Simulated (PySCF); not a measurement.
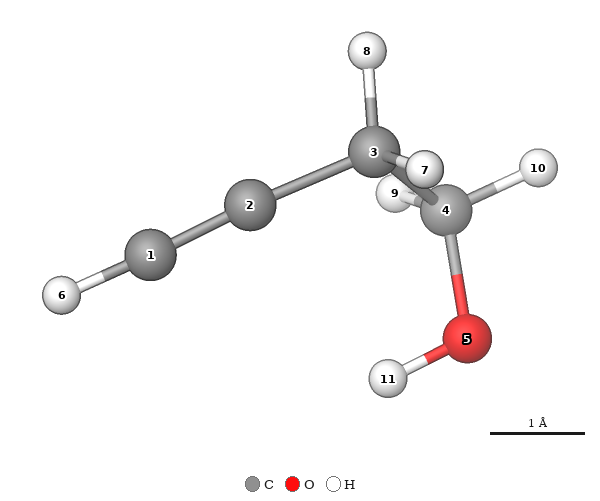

*The structure (ball-and-stick view, seen at a tilt; atoms are numbered from 1 in the order of the input).*

**Excited-state calculation, with input and output: C4H6O**

- system: C4H6O (3-butyn-1-ol)
- method: TDDFT PBE0/def2-SVPD, vertical, gas phase, core orbitals frozen in the response (PySCF 2.14.0)

The geometry comes from this level: GFN2-xTB.

**Input file**
```
{"job": {"kind": "uv", "xc": "PBE0", "basis": "def2-SVPD", "nstates": 6, "ntriplets": 2}, "charge": 0, "multiplicity": 1}
C      2.252041     0.190316     0.157146
C      1.179700    -0.338572     0.102108
C     -0.160695    -0.885229     0.039816
C     -1.166222     0.203009    -0.370474
O     -1.259298     1.236722     0.576282
H      3.212367     0.609693     0.202480
H     -0.434995    -1.279002     1.022501
H     -0.190306    -1.700046    -0.687409
H     -0.886118     0.605627    -1.355684
H     -2.168382    -0.226263    -0.441378
H     -0.372668     1.586417     0.728648
```

The first line tells a small driver script what to run in PySCF; the rest is the geometry in Å.

Run as:
```bash
OMP_NUM_THREADS=1 python <driver script> task.json out
```

**What the program printed**
```
coarse grid: 9152 points
cycle   1  E = -230.6354903891  dE =  5.613e-01  |g| = 6.031e-01  |ddm| = 7.090e+00
cycle   2  E = -230.5696943991  dE =  6.580e-02  |g| = 8.528e-01  |ddm| = 2.092e+00
cycle   3  E = -230.7095511686  dE = -1.399e-01  |g| = 9.591e-02  |ddm| = 9.125e-01
cycle   4  E = -230.7113352353  dE = -1.784e-03  |g| = 3.621e-02  |ddm| = 1.759e-01
cycle   5  E = -230.7115525724  dE = -2.173e-04  |g| = 2.282e-02  |ddm| = 7.815e-02
cycle   6  E = -230.7116791721  dE = -1.266e-04  |g| = 3.251e-03  |ddm| = 3.169e-02
cycle   7  E = -230.7116819607  dE = -2.789e-06  |g| = 3.596e-04  |ddm| = 8.159e-03
final grid: 88272 points
cycle   8  E = -230.7522762030  dE = -2.638e-05  |g| = 7.790e-03  |ddm| = 9.431e-02
cycle   9  E = -230.7522665016  dE =  9.701e-06  |g| = 1.067e-02  |ddm| = 2.162e-02
cycle  10  E = -230.7522892694  dE = -2.277e-05  |g| = 1.340e-03  |ddm| = 1.081e-02
cycle  11  E = -230.7522896590  dE = -3.895e-07  |g| = 3.708e-04  |ddm| = 2.140e-03
cycle  12  E = -230.7522896878  dE = -2.887e-08  |g| = 1.544e-04  |ddm| = 6.023e-04
cycle  13  E = -230.7522896936  dE = -5.808e-09  |g| = 2.400e-05  |ddm| = 2.398e-04
cycle  14  E = -230.7522896938  dE = -1.354e-10  |g| = 7.033e-06  |ddm| = 5.453e-05
```

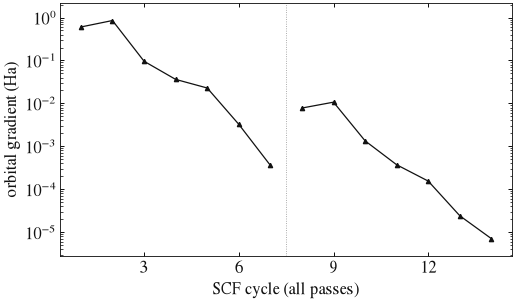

*Convergence of the self-consistent field: orbital gradient against the SCF cycle. The dotted line marks the change from a coarse to the final integration grid.*

The first 7 cycles use a coarse grid, the final grid takes over at cycle 8, and the field converges after 14 cycles in all.

```
converged SCF energy = -230.7522896938

Static polarisability (au): isotropic 51.538, principal 42.123 46.557 65.934

Singlet excitations
state   eV       nm        f      main configurations
  1   6.7261    184.3   0.00041   H-1->L 0.28, H-1->L+1 0.27, H->L+1 0.14
  2   6.9770    177.7   0.00834   H->L 0.43, H-1->L+2 0.28, H-1->L 0.09
  3   7.0198    176.6   0.00224   H->L+2 0.30, H->L+1 0.20, H-1->L 0.12
  4   7.2501    171.0   0.00295   H->L 0.33, H->L+2 0.19, H->L+1 0.17
  5   7.5400    164.4   0.02890   H-1->L 0.45, H-1->L+1 0.35, H-1->L+2 0.17
  6   7.6673    161.7   0.02246   H-2->L 0.54, H->L+1 0.25, H->L+2 0.10

Triplet excitations (Tamm-Dancoff, eV): 5.4704 5.9990
```

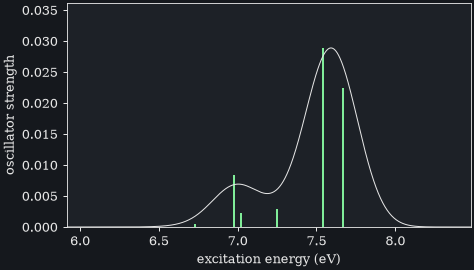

*Computed excitations as sticks (degenerate states added up, dark ones marked on the axis), with a Gaussian envelope of 0.35 eV full width at half maximum, scaled to the tallest.*

Of the 6 states the lowest lies at 6.73 eV (f = 0.000); the strongest line is at 7.54 eV, or 164 nm (f = 0.029).

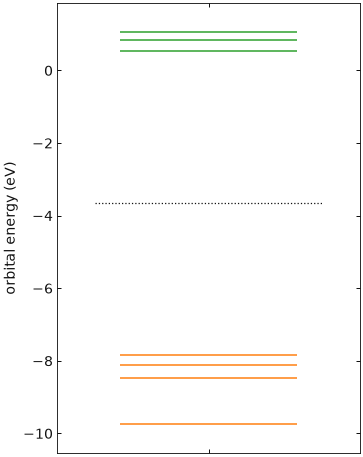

*Orbital energies near the frontier; the dotted line parts filled from empty levels, and levels within 0.02 eV of each other stand side by side.*

Highest filled −7.84 eV, lowest empty 0.53 eV, 8.37 eV apart.

**Results in brief**

- outcome: converged
- total energy: −230.752290 hartree
- HOMO: −7.84 eV
- LUMO: 0.53 eV
- dipole moment: 1.43 D
- mean polarisability: 51.54 a.u.
- lowest singlet excitation: 6.73 eV
- hardware: 1 CPU thread, shared host
- wall time: 11 s
- peak memory: 0.63 GiB

Hardware used: one thread of Arm Neoverse V1. The machine was shared with other jobs.
